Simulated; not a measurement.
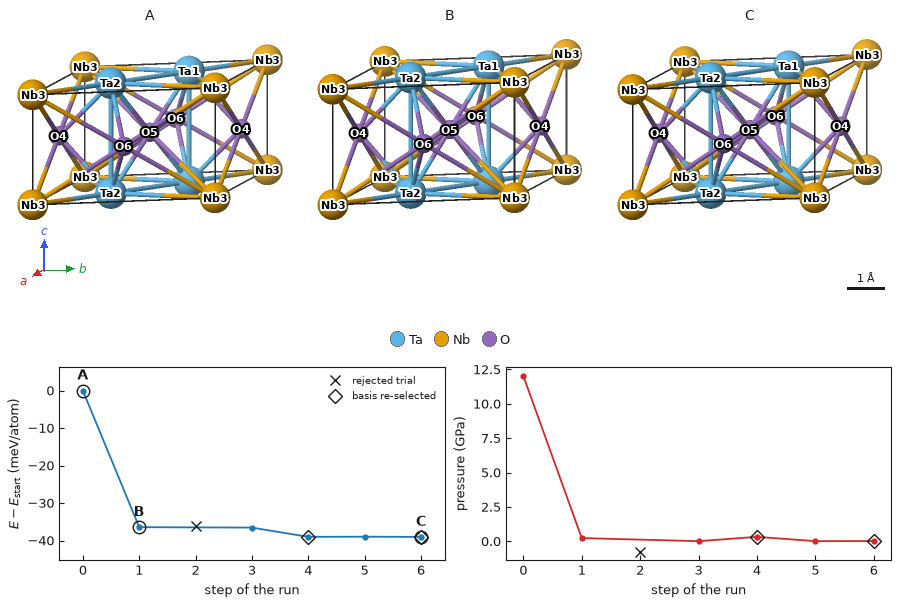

Frames of a relaxation of solid Ta2NbO3 (a generated structure, set up in P6/mmm) (coarse preliminary run), marked on the history of the run. The picture is a ball-and-stick view of the cell of the calculation, seen slightly off an axis.

All numbers below come from DFT PBE, scalar-relativistic, plane waves, PAW.

Input file:
```yaml
crystal:
  lattice:
    - [5.16321032, 0.0, 0.0]
    - [-2.58160516, 4.4714713, 0.0]
    - [0.0, 0.0, 3.06326699]
  atoms:
    - { symbol: Ta, position: [0.33333333, 0.66666667, 0.0] }
    - { symbol: Ta, position: [0.66666667, 0.33333333, 0.0] }
    - { symbol: Nb, position: [0.0, 0.0, 0.0] }
    - { symbol: O, position: [0.5, 0.0, 0.5] }
    - { symbol: O, position: [0.5, 0.5, 0.5] }
    - { symbol: O, position: [0.0, 0.5, 0.5] }
basis:
  ecutwfc: 420
kpoints:
  mp_grid: { grid: [6, 6, 6] }
hamiltonian:
  xc: pbe
scf:
  occupations: { method: gaussian, width: 0.1 }
  lower_state_search: "off"
output:
  forces: true
  stress: true
  eigenvalues: true
relax:
  adjacent_minimum: "off"
  f_tol: 0.04
  max_steps: 70
  cell: { stress_tol: 0.4 }
```

Command:
```bash
dft run input.yaml --threads 1 --pin off --max-ram 2560MiB --backend cpu --events-out ev --progress --plain --runs-dir out
```

Q: Describe the path.

A: No atom moves by more than 0.005 Å relative to the cell. The volume changes by +4.2 %, with a = b 5.163 → 5.151 Å (−0.2 %), c 3.063 → 3.208 Å (+4.7 %). Near-neighbour distances that change, for instance: Ta1–Ta1 3.063 → 3.208 Å, Nb3–Nb3 3.063 → 3.208 Å, Ta1–O4 2.137 → 2.187 Å, Nb3–O4 3.002 → 3.034 Å. Among the angles between lasting bonds that change: Ta1–O4–Ta2 88.4° → 85.7°, Ta1–O4–Ta1 91.6° → 94.3°. The space group stays P6/mmm (No. 191). Over 3 accepted moves (6 points after the start) the energy falls by 39.0 meV per atom. All forces vanish by symmetry, so only the cell relaxes. Pressure: 12.03 GPa at the start and 0.01 GPa at the end. The line search rejected the trial step at point 2 of the run, counted from 0. The SCF was repeated twice at an unchanged geometry on a basis and grid sized afresh for the cell, which shifted the energy by 2.5 meV per atom at most. The run took 16 s on 1 thread of Intel(R) Xeon(R) 6975P-C (Granite Rapids), with other jobs on the host, peak memory 0.41 GiB. Energy changes below include the shifts from bases selected anew. From step 0 to 1: volume +3.9 %, energy −36.4 meV per atom. From step 1 to 6: volume +0.3 %, energy −2.6 meV per atom.

```json
{"step": "0", "E − E(0), meV/atom": "0.00", "pressure, GPa": "12.03", "volume, Å³/atom": "11.787", "note": ""}
{"step": "1", "E − E(0), meV/atom": "-36.44", "pressure, GPa": "0.24", "volume, Å³/atom": "12.252", "note": ""}
{"step": "2", "E − E(0), meV/atom": "-36.20", "pressure, GPa": "-0.75", "volume, Å³/atom": "12.315", "note": "rejected"}
{"step": "3", "E − E(0), meV/atom": "-36.56", "pressure, GPa": "0.01", "volume, Å³/atom": "12.269", "note": ""}
{"step": "4", "E − E(0), meV/atom": "-39.02", "pressure, GPa": "0.32", "volume, Å³/atom": "12.269", "note": "same geometry, new basis"}
{"step": "5", "E − E(0), meV/atom": "-38.98", "pressure, GPa": "0.01", "volume, Å³/atom": "12.285", "note": ""}
{"step": "6", "E − E(0), meV/atom": "-39.04", "pressure, GPa": "0.01", "volume, Å³/atom": "12.285", "note": "same geometry, new basis"}
```
